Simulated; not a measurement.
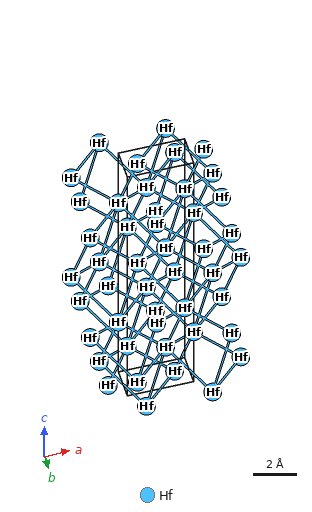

Crystalline Hf (built on the grey arsenic (A7)_166 type) (coarse preliminary run), before the relaxation. A ball-and-stick model of the conventional cell (3 times the calculation's cell), seen from a free direction. Lengths and directions refer to the drawn axes.

Case: grey arsenic (A7) type (R-3m, No. 166).

These are results of an electronic-structure code, DFT r2SCAN, scalar-relativistic, plane waves, PAW, not measurements.

Input
```yaml
crystal:
  lattice:
    - [1.9350062615, 1.117176386, 3.5882371181]
    - [-1.9350062615, 1.117176386, 3.5882371181]
    - [0.0, -2.2343527719, 3.5882371181]
  atoms:
    - { symbol: Hf, position: [0.22754, 0.22754, 0.22754] }
    - { symbol: Hf, position: [0.77246, 0.77246, 0.77246] }
basis:
  ecutwfc: 500
kpoints:
  mp_grid: { grid: [6, 6, 6] }
hamiltonian:
  xc: r2scan
scf:
  occupations: { method: gaussian, width: 0.1 }
  lower_state_search: "off"
output:
  forces: true
  stress: true
  eigenvalues: true
relax:
  adjacent_minimum: "off"
  f_tol: 0.04
  max_steps: 70
  cell: { stress_tol: 0.4 }
```

Q: Predict the outcome.

A: Over 12 accepted moves (14 points after the start) the energy falls by 1756 meV per atom. Largest force component: 4.8 eV/Å at the start, 0.0003 eV/Å at the end. The pressure goes from 6.81 to 0.06 GPa. At 2 points the geometry stayed and the basis and grid were re-selected for the new cell (energy shift of 28.2 meV per atom at most each time). The largest moves relative to the cell, 0.35 Å, are those of Hf1 and Hf2. Hf1 goes along +c. Cell: a = b 3.870 → 3.165 Å (−18.2 %), c 10.765 → 15.481 Å (+43.8 %). Volume −3.8 %. Among the contacts that change: Hf1–Hf1 3.870 → 3.165 Å, Hf1–Hf2 2.590 → 3.162 Å, Hf1–Hf2 (another image) 3.191 → 3.162 Å. Among the angles between lasting bonds that change: Hf2–Hf1–Hf2 96.7° → 60.1°, Hf2–Hf1–Hf2 93.4° → 119.9°, Hf2–Hf1–Hf2 164.8° → 180.0°. The space group (tolerance 0.01 Å) goes from R-3m (No. 166) to Fm-3m (No. 225).

Final geometry:

```
CELL_PARAMETERS angstrom
1.58270 0.91377 5.16030
-1.58270 0.91377 5.16030
0.00000 -1.82755 5.16030
ATOMIC_POSITIONS crystal
Hf 0.24999 0.24999 0.24999
Hf 0.75001 0.75001 0.75001
```

The end point in the same view:

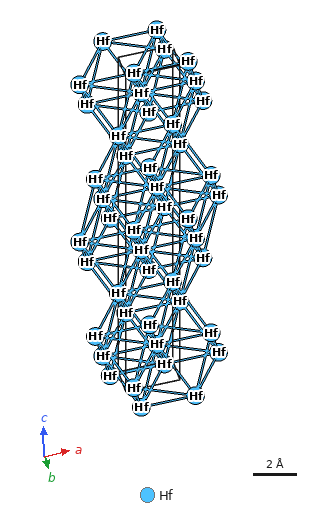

Cost: the r2SCAN cell relaxation behind this (2 atoms in its input) needed 2.1 min on one thread (processor not recorded). The program was a development build.
